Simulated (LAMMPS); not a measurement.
# Quenching a melt: 63SiO₂–23Al₂O₃–7K₂O–7BaO (mol %) glass

146 atoms are held at 4000 K as a melt and then, over the shaded 14.8 ps, cooled to 300 K at 250 K/ps at fixed volume, with the pair potential of Pedone and co-workers (2006) in LAMMPS; after 10 ps more at zero pressure the cell has 2.86 g/cm³. Dots are single snapshots, and so few atoms make the temperature jump about.

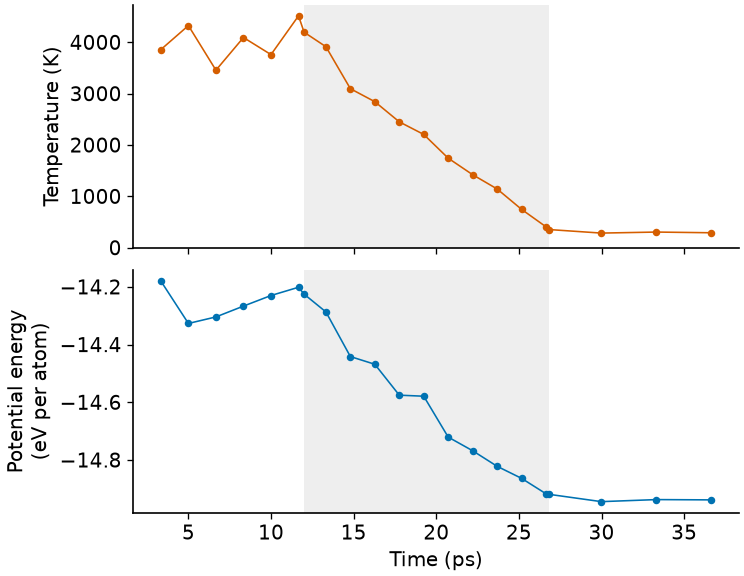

From the melt to the end the potential energy falls by 0.68 eV per atom. Atoms that swing about fixed places lose 3/2 k_B of it for each kelvin, 0.49 eV from the mean 4057 K of the melt to 292 K; the other 0.19 eV goes with the change of structure, and with the wider swings of a melt. 250 K/ps is 2.5 × 10¹⁴ K/s, far faster than bulk samples can be quenched.

Values given without a source come from calculations.

Cost of the run (LAMMPS, preparing the cell, K6Ba3Al20Si27O90, 146 atoms): 28 s of wall time on 1 thread of Arm Neoverse N1, shared host.
